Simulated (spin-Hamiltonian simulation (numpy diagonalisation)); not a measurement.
# χT and magnetisation of Mn²⁺

Computed from a spin Hamiltonian for Mn²⁺ in a powder, as isolated centres without exchange between them. Spin S = 5/2; g = 2.0057, 2.0038 and 2.0050 along x, y and z; D = −122 MHz; E = −12.2 MHz. χ is taken as moment over field at 1 T.

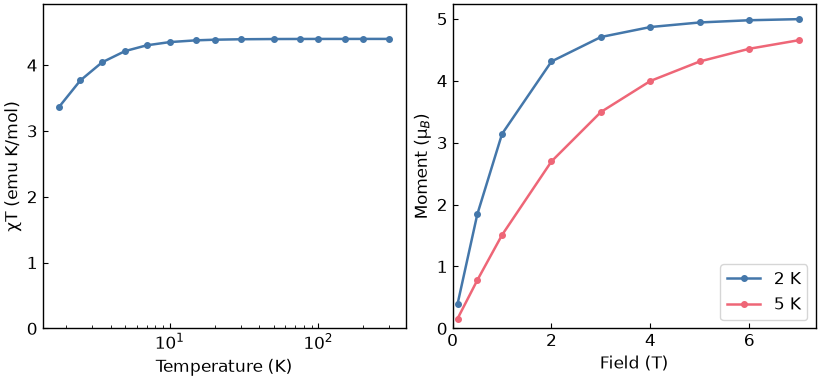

At 300 K χT is 4.398 emu K/mol, an effective moment of 5.93 μ_B. Free spins with S = 5/2 and these g values give the same: N_A μ_B² g² S(S + 1)/3k_B = 4.398. On cooling to 1.8 K it falls by 23 %. The field of 1 T used here begins to saturate the spins at such temperatures, which accounts for it. At 2 K and 7 T the moment is 4.99 μ_B, close to the saturation value g S = 5.01 μ_B.
